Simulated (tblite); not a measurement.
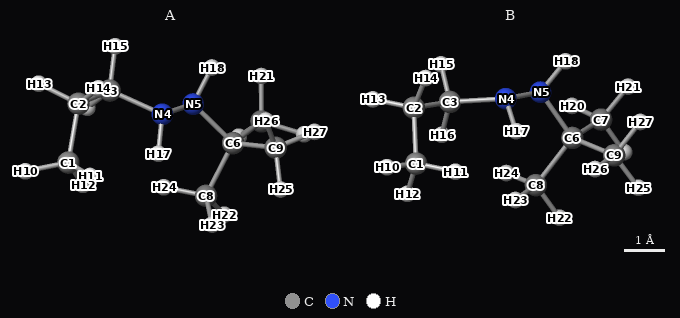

Two geometries of C$_{7}$H$_{18}$N$_{2}$, drawn at one scale. One is the start of a relaxation, the other its converged end. Style: ball-and-stick. Shown at a tilt.

Computed with tblite 0.8.0, GFN2-xTB geometry optimisation, gas phase. 

Which of the two is the end point?

Answer. Structure B is the relaxed one. An H atom moves most after the best rigid fit: 1.25 Å. Largest moves by element: H 1.25 Å, N 0.43 Å, C 0.37 Å. Among the contacts that change: N–N 1.376 → 1.420 Å, C–H 1.129 → 1.088 Å, C–C 1.509 → 1.540 Å, C–H 1.103 → 1.087 Å. Among the angles between lasting bonds that change: N–C–H 107.6° → 113.3°, H–C–H 114.2° → 108.9°, N–N–H 117.1° → 111.7°. Groups turn about C–C by about 60°, C–C by about 45°, N–N by about 45°. After 206 geometry steps the energy has fallen by 106.4 kJ/mol.
